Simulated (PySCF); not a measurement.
# chloroacetaldehyde dimethyl acetal (C₄H₉ClO₂): runs on many settings, part 2 of 2

PySCF 2.14.0. Atoms count from 0.

**5. Indirect couplings: PBE0/3-21G**

Job settings and geometry (Å):

```
{"job": {"kind": "j", "xc": "PBE0", "basis": "3-21G"}, "charge": 0, "multiplicity": 1}
C     -1.195542    -1.562764     0.319132
O     -0.551030    -0.683238    -0.576111
C     -0.061560     0.511079    -0.023253
C     -0.858088     1.716887    -0.527508
Cl    -2.473082     1.735419     0.190273
O      1.253543     0.737831    -0.431809
C      2.166663    -0.261643    -0.021762
H     -1.469398    -2.434616    -0.271313
H     -0.528028    -1.868638     1.133121
H     -2.098208    -1.111747     0.742735
H     -0.114260     0.458621     1.082902
H     -0.350445     2.638690    -0.248386
H     -0.965952     1.650612    -1.608930
H      1.907014    -1.231760    -0.452888
H      3.138824     0.056160    -0.389235
H      2.191948    -0.341950     1.071621
```

Level: PBE0/3-21G indirect spin-spin coupling, non-relativistic, gas phase.

Log:

```text
coarse grid: 13720 points
cycle   1  E = -763.8988408161  dE =  4.603e-01  |g| = 6.719e-01  |ddm| = 3.704e+00
cycle   2  E = -763.8271328735  dE =  7.171e-02  |g| = 9.405e-01  |ddm| = 1.676e+00
cycle   3  E = -763.9879288598  dE = -1.608e-01  |g| = 3.227e-02  |ddm| = 9.638e-01
cycle   4  E = -763.9881010619  dE = -1.722e-04  |g| = 1.895e-02  |ddm| = 5.953e-02
cycle   5  E = -763.9881843098  dE = -8.325e-05  |g| = 4.062e-03  |ddm| = 2.303e-02
cycle   6  E = -763.9881874662  dE = -3.156e-06  |g| = 1.169e-03  |ddm| = 5.034e-03
final grid: 127344 points
cycle   7  E = -764.0492545398  dE = -1.988e-05  |g| = 9.109e-03  |ddm| = 1.783e-02
cycle   8  E = -764.0492445643  dE =  9.975e-06  |g| = 1.190e-02  |ddm| = 1.634e-02
cycle   9  E = -764.0492713311  dE = -2.677e-05  |g| = 8.123e-04  |ddm| = 9.723e-03
cycle  10  E = -764.0492714795  dE = -1.484e-07  |g| = 8.725e-05  |ddm| = 9.572e-04
cycle  11  E = -764.0492714806  dE = -1.075e-09  |g| = 6.161e-05  |ddm| = 1.656e-04
cycle  12  E = -764.0492714813  dE = -7.146e-10  |g| = 1.388e-05  |ddm| = 6.562e-05
converged SCF energy = -764.0492714813

Indirect spin-spin couplings (Hz)
  i      j    bonds     total        FC       PSO       DSO        SD
  0 C    1 O    1     18.748    19.783    -0.883    -0.152         -
  0 C    2 C    2     -1.693    -1.472    -0.232     0.011         -
  0 C    3 C    3      0.965     0.975     0.026    -0.036         -
  0 C    5 O    3      0.429     0.312     0.078     0.039         -
  0 C    6 C    4     -0.168    -0.151    -0.000    -0.016         -
  0 C    7 H    1    105.455   104.180     0.396     0.879         -
  0 C    8 H    1    101.604   100.220     0.457     0.927         -
  0 C    9 H    1    106.633   105.299     0.396     0.938         -
  0 C   10 H    3      4.583     4.356    -0.085     0.312         -
  0 C   12 H    4     -0.261    -0.104     0.088    -0.246         -
  0 C   13 H    5      0.261     0.201    -0.050     0.110         -
  1 O    2 C    1     21.992    21.030     1.169    -0.207         -
  1 O    3 C    2     -5.566    -5.649     0.118    -0.034         -
  1 O    6 C    3     -0.611    -0.659     0.063    -0.015         -
  1 O    7 H    2    -10.362    -9.674    -0.687    -0.001         -
  1 O    8 H    2     -2.379    -1.892    -0.536     0.050         -
  1 O    9 H    2     -2.713    -2.264    -0.484     0.035         -
  1 O   10 H    2     -1.548    -1.709     0.199    -0.038         -
  1 O   11 H    3     -3.227    -3.431    -0.007     0.210         -
  1 O   12 H    3     -1.290    -1.144    -0.009    -0.137         -
  1 O   13 H    4     -0.270    -0.167     0.128    -0.230         -
  1 O   14 H    4      0.250     0.116    -0.032     0.166         -
  1 O   15 H    4     -0.379    -0.375    -0.035     0.031         -
  2 C    3 C    1     41.837    42.038    -0.549     0.348         -
  2 C    5 O    1     22.679    21.340     1.540    -0.202         -
  2 C    6 C    2     -2.104    -1.921    -0.193     0.010         -
  2 C    7 H    3      8.513     8.876     0.104    -0.467         -
  2 C    8 H    3      2.152     2.141    -0.129     0.140         -
  2 C    9 H    3      0.792     0.756    -0.100     0.136         -
  2 C   10 H    1    119.507   117.874    -0.022     1.655         -
  2 C   11 H    2     -1.996    -2.179    -0.015     0.198         -
  2 C   12 H    2     -5.047    -5.279     0.016     0.216         -
  2 C   13 H    3      1.388     1.423    -0.105     0.070         -
  2 C   14 H    3      7.372     7.740     0.123    -0.491         -
  2 C   15 H    3      1.212     1.156    -0.089     0.144         -
  3 C    5 O    2    -16.222   -16.225     0.047    -0.043         -
  3 C    6 C    3      4.148     4.186     0.039    -0.077         -
  3 C    7 H    4     -0.232    -0.064     0.112    -0.281         -
  3 C   10 H    2     -0.744    -0.874    -0.027     0.157         -
  3 C   11 H    1    115.431   113.950     0.320     1.162         -
  3 C   12 H    1    118.190   116.750     0.255     1.184         -
  3 C   13 H    4     -0.602    -0.472     0.130    -0.260         -
  3 C   14 H    4     -0.318    -0.181     0.132    -0.268         -
  3 C   15 H    4     -0.589    -0.488     0.113    -0.214         -
  5 O    6 C    1     18.689    19.414    -0.580    -0.146         -
  5 O    7 H    4      0.220     0.082    -0.039     0.178         -
  5 O    9 H    4     -0.336    -0.473    -0.036     0.172         -
  5 O   10 H    2     -2.479    -2.523     0.062    -0.018         -
  5 O   11 H    3     -0.803    -0.591    -0.064    -0.148         -
  5 O   12 H    3     -0.112     0.014    -0.058    -0.068         -
  5 O   13 H    2     -2.365    -1.945    -0.472     0.052         -
  5 O   14 H    2    -10.970   -10.357    -0.630     0.018         -
  5 O   15 H    2     -2.220    -1.775    -0.506     0.062         -
  6 C    9 H    5     -0.185    -0.037     0.099    -0.246         -
  6 C   10 H    3      2.233     2.144     0.015     0.075         -
  6 C   11 H    4     -0.237    -0.059     0.090    -0.268         -
  6 C   12 H    4     -0.384    -0.205     0.116    -0.295         -
  6 C   13 H    1    107.206   105.882     0.401     0.923         -
  6 C   14 H    1    106.415   105.134     0.421     0.860         -
  6 C   15 H    1    100.860    99.460     0.488     0.912         -
  7 H    8 H    2    -12.806   -11.497     0.871    -2.179         -
  7 H    9 H    2    -12.832   -11.607     0.891    -2.117         -
  7 H   10 H    4     -1.495    -0.440     0.586    -1.641         -
  7 H   11 H    5     -0.796     0.186     0.573    -1.555         -
  7 H   12 H    5     -0.557    -0.022     0.258    -0.793         -
  7 H   14 H    6     -0.672     0.009     0.373    -1.053         -
  7 H   15 H    6     -0.477    -0.020     0.254    -0.711         -
  8 H    9 H    2     -9.522    -8.440     0.849    -1.931         -
  8 H   10 H    4      1.026    -0.181    -0.822     2.029         -
  8 H   11 H    5     -0.575     0.118     0.467    -1.161         -
  8 H   12 H    5     -0.812     0.062     0.545    -1.419         -
  8 H   13 H    6      0.766     0.031    -0.531     1.265         -
  8 H   14 H    6     -0.452     0.062     0.293    -0.808         -
  8 H   15 H    6      0.835     0.045    -0.513     1.303         -
  9 H   10 H    4      0.674    -0.150    -0.517     1.341         -
  9 H   11 H    5     -0.630     0.108     0.372    -1.110         -
  9 H   12 H    5     -0.460    -0.036     0.154    -0.577         -
  9 H   13 H    6     -0.610    -0.014     0.370    -0.966         -
  9 H   14 H    6     -0.810     0.011     0.496    -1.317         -
  9 H   15 H    6     -0.325    -0.010     0.227    -0.542         -
 10 H   11 H    3      1.162     0.973     0.120     0.069         -
 10 H   12 H    3      4.613     5.952     0.991    -2.330         -
 10 H   13 H    4      0.187     0.505     0.178    -0.497         -
 10 H   14 H    4     -1.432    -0.412     0.547    -1.567         -
 10 H   15 H    4      1.374     0.231    -0.793     1.935         -
 11 H   12 H    2    -12.272   -11.628     0.976    -1.620         -
 11 H   13 H    5     -0.758     0.048     0.518    -1.325         -
 11 H   14 H    5     -0.477    -0.016     0.237    -0.697         -
 11 H   15 H    5     -0.337     0.020     0.211    -0.569         -
 12 H   13 H    5     -0.381     0.048     0.262    -0.691         -
 12 H   14 H    5     -0.546     0.012     0.323    -0.881         -
 12 H   15 H    5     -0.635     0.175     0.545    -1.354         -
 13 H   14 H    2    -12.545   -11.213     0.900    -2.232         -
 13 H   15 H    2    -10.060    -8.906     0.839    -1.993         -
 14 H   15 H    2    -12.560   -11.184     0.902    -2.277         -
```

Wall time 9.1 s (1 thread of Arm Neoverse V1, shared host); peak memory 0.56 GiB.

This basis has no tight s functions, so the Fermi-contact terms are rough.

Couplings of 1 Hz or more over one to four bonds, nine at most for each number, with means over like pairs (isotopes 13C, 1H, 17O):

```
   pair  bonds  J (Hz)  Fermi contact (Hz)  dihedral (°)
 C2–H10      1   119.5               117.9             –
 C3–H11      1   116.8               115.3             –
  C0–H7      1   104.7               103.4             –
  C2–C3      1    41.8                42.0             –
  O1–C2      1    22.3                21.2             –
  C0–O1      1    18.7                19.6             –
H11–H12      2   -12.3               -11.6             –
  H7–H8      2   -11.7               -10.5             –
  O1–C3      2   -10.9               -10.9             –
  O1–H7      2    -5.2                -4.7             –
 C2–H11      2    -3.5                -3.7             –
 O1–H10      2    -2.0                -2.1             –
  C0–C2      2    -1.9                -1.7             –
  C2–H7      3     3.6                 3.7             –
 C0–H10      3     3.4                 3.2             –
H10–H11      3     2.9                 3.5             –
  C0–C3      3     2.6                 2.6             –
 O1–H11      3    -1.7                -1.7             –
 O1–H12      3    -1.0                -0.9           -47
```

Where two rows join the same classes of atoms, they are different kinds of pair (such as cis and trans), each a mean over its own pairs alone.

Means hide unlike values in this fixed geometry: O1–C3 from -16.2 to -5.6 Hz; O1–H7 from -11.0 to -2.2 Hz; C2–H7 from 0.8 to 8.5 Hz. They hold only if the pairs exchange fast.

The spin-dipole term was not solved, so all couplings lack that part.

The response was solved for the nuclei of C, H alone, so couplings that need other nuclei can be missing.

Quadrupole couplings from the field gradients of the same density:

```
atom  isotope  eQq/h (MHz)     η
 Cl4     35Cl        -66.2  0.06
  O5      17O        -11.0  0.91
  O1      17O        -10.9  0.90
```

Joined with the shifts from before (PBE0/pcSseg-1, scaled to CDCl3), the couplings predict the line list below for 600 MHz. Couplings to quadrupolar nuclei are left out.

¹H NMR δ 4.08 (t, J = 2.3 Hz, 1H), 3.58 (s, 6H), 3.49 (d, J = 2.3 Hz, 2H). The letters are first-order; like nuclei with unlike couplings give more lines.

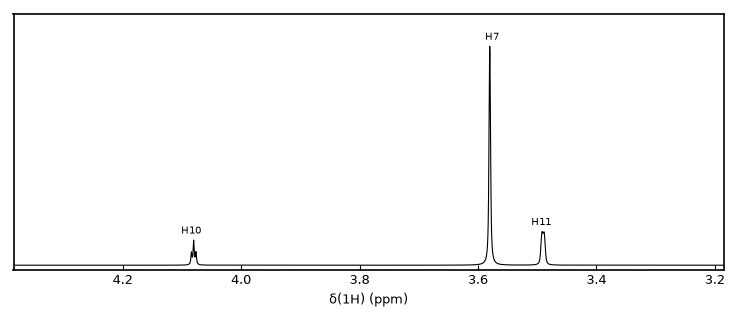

Simulated proton spectrum at 600 MHz, by exact diagonalisation of each spin system; lines 1.2 Hz wide, exchangeable protons uncoupled.

**6. Excited states and response: PBE/def2-SVPD**

Same as in step 5 but for these lines:

```diff
@@ -1,4 +1,4 @@
-{"job": {"kind": "j", "xc": "PBE0", "basis": "3-21G"}, "charge": 0, "multiplicity": 1}
+{"job": {"kind": "uv", "xc": "PBE", "basis": "def2-SVPD", "nstates": 25, "ntriplets": 0, "tda": true, "scf": {"max_cycle": 2}}, "charge": 0, "multiplicity": 1}
 C     -1.195542    -1.562764     0.319132
-O     -0.551030    -0.683238    -0.576111
+O     -0.679932    -0.859143    -0.397062
 C     -0.061560     0.511079    -0.023253
```

Level: TDA PBE/def2-SVPD, vertical, gas phase, core orbitals frozen in the response.

Log:

```text
final grid: 127344 points
cycle   1  E = -767.2774216960  dE =  1.050e+00  |g| = 9.175e-01  |ddm| = 6.337e+00
cycle   2  E = -766.6137079005  dE =  6.637e-01  |g| = 2.015e+00  |ddm| = 5.324e+00
SCF not converged, last energy = -766.6137079005
```

Wall time 8.9 s (1 thread of Arm Neoverse V1, shared host); peak memory 0.62 GiB.

Diagnosis: The cap of 2 cycles ended the SCF at a gradient of 2.0e+00. Besides, a bond was squeezed in this input. Cure: raise the cap, and undo the other change. Numbers printed on the way are no properties of the molecule.

**7. Summary of results**

What follows sums up all 2 parts.

```
                                                               quantity                                            value
¹³C shifts against TMS (PBE0/pcSseg-1, means over atoms taken as alike)                            112.0, 59.6, 54.0 ppm
 ¹H shifts against TMS (PBE0/pcSseg-1, means over atoms taken as alike)                             4.22, 3.68, 3.59 ppm
¹⁷O shifts against H2O (PBE0/pcSseg-1, means over atoms taken as alike)                                         64.9 ppm
                                ³⁵Cl shifts against HCl (PBE0/pcSseg-1)                                           45 ppm
                                        lowest singlet (PBE0/def2-SVPD)                      7.12 eV (174 nm), f = 0.004
                               brightest single state of those computed                      state 2, 7.36 eV, f = 0.024
                                                         lowest triplet                                          6.72 eV
                             largest coupling of the table (PBE0/3-21G)                         ¹J(C,H) C2–H10, 119.5 Hz
                                          property runs in this session  5, of which 2 failed and 0 gave unsound results
```

In words: Single values in the summary come from the first sound run of each kind (PBE0/pcSseg-1; PBE0/def2-SVPD; PBE0/3-21G), which need not be the best level. H10 (hydrogen on an sp3 carbon bearing two oxygens) lies farthest downfield among hydrogen, at 4.22 ppm; its carbon carries O, hence the downfield position. At PBE0/pcSseg-1: The widest tensor belongs to Cl4: span 307 ppm, with a paramagnetic part of -241 ppm. The lowest singlet, at 7.12 eV, is HOMO→LUMO 0.92 and is weak; of the 6 states computed, the strongest absorption comes from state 2 at 7.36 eV. The lowest triplet lies 0.41 eV below the lowest singlet (triplets in Tamm-Dancoff, singlets in full TDDFT). The basis of PBE0/3-21G has no polarisation functions, so its couplings are far from converged. In the run at PBE0/3-21G, the largest coupling of the table is C2–H10, 119.5 Hz, of which the Fermi-contact term gives 117.9 Hz. Couplings across rotatable bonds belong to this one conformer; where others are populated, the observed values are averages, and the simulated multiplets take (2 J gauche + J anti)/3 across rotating chain bonds. Couplings from bases without tight functions are rough.
